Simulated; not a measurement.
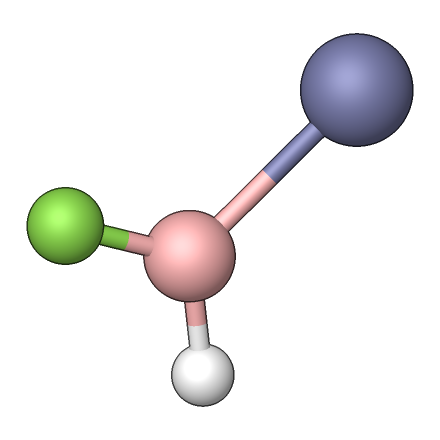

Ball-and-stick drawing of a structure. Every bond is drawn as one stick, whatever its order. Colours: fluorine green, boron pink, zinc blue, hydrogen white.

Charge 0, doublet. The geometry was computed by an optimisation with PBE0-D4/def2-TZVP. No frequency run is at hand to confirm it as a minimum.

Q: Which formula does it have?

A: BFHZn, 4 atoms: 1 boron, 1 fluorine, 1 hydrogen and 1 zinc.

Q: How many atoms are distinct by symmetry?

A: 4: 1 F, 1 B, 1 Zn, 1 H.

Q: Give a SMILES string for it.

A: F[BH][Zn]

Q: Name functional groups in it.

A: Among them: B–H bond.

Q: Count the bonded pairs by element.

A: 1 B–F, 1 B–Zn, 1 B–H.

Run time: the PBE0-D4/def2-TZVP relaxation behind this (4 atoms in its input) needed 33 s of wall time on 2 threads of Arm Neoverse V1. The host was shared, and the program was a development build.
